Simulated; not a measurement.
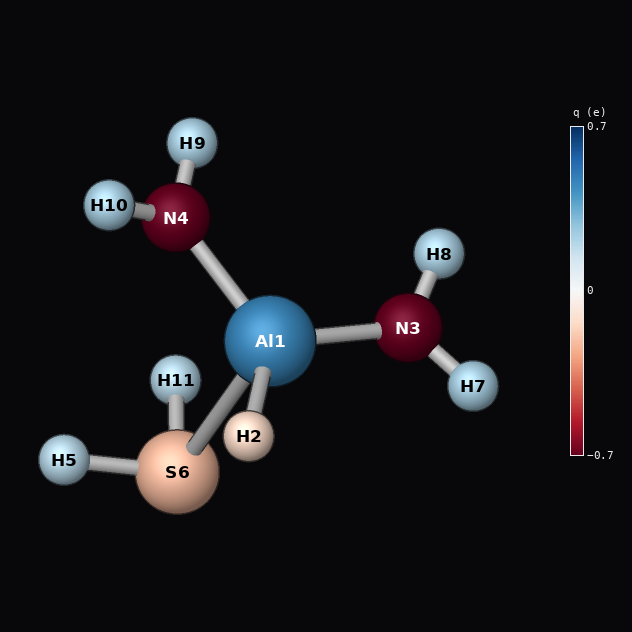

Atoms are coloured by their Mulliken charges. The computed structure is the end point of a PBE0-D4/def2-TZVP optimisation. Properties computed with RKS PBE0-D4/def2-TZVP.

Which atom carries the highest charge (most positive or least negative)?

Al1 (0.45 e).

And the lowest?

N3, N4 (−0.70 e).

Give the Mulliken charges atom by atom.

| atom | value (e) |
| --- | --- |
| Al1 | 0.45 |
| H2 | −0.13 |
| N3 | −0.70 |
| N4 | −0.70 |
| H5 | 0.19 |
| S6 | −0.22 |
| H7 | 0.23 |
| H8 | 0.22 |
| H9 | 0.22 |
| H10 | 0.23 |
| H11 | 0.20 |

Mulliken values depend strongly on the basis set and can even reverse the polarity of a bond.

Cost: the PBE0-D4/def2-TZVP run behind this (11 atoms in its input) took 88 s of wall time on 4 threads of Arm Neoverse V1. The host was shared, and the program was a development build.
